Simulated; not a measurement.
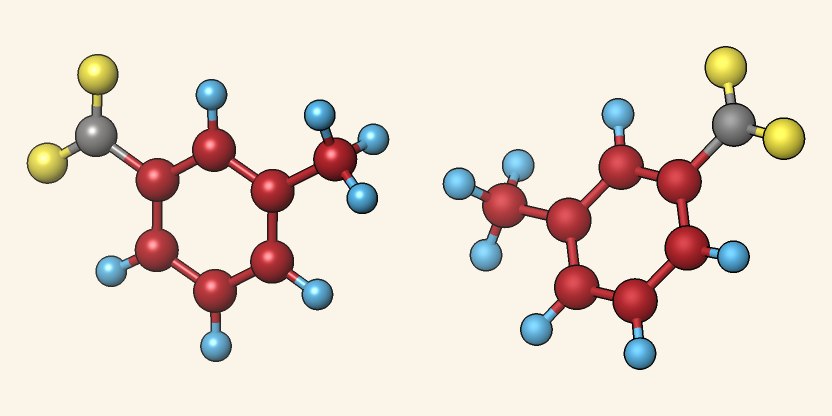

Simulated data, not a measurement (program: the program).

Two views of one molecule. Colours: carbon red, nitrogen grey, oxygen yellow, hydrogen blue.

Description:

It has 17 atoms: 7 carbon, 7 hydrogen, 1 nitrogen and 2 oxygen (C₇H₇NO₂). Its SMILES string is `Cc1cccc([N+](=O)[O-])c1`. Independent rings (smallest set): 1 of 6 members, 1 of them aromatic. This geometry has C1 symmetry. Coordination: 1 C tetrahedral; 6 C trigonal planar; 1 N trigonal planar.

Timing: the PBE0-D4/def2-TZVP relaxation behind this needed 35 s of wall time on one NVIDIA H100 GPU, with 2 threads of AMD EPYC 7R13. Shared host and GPU; development build.
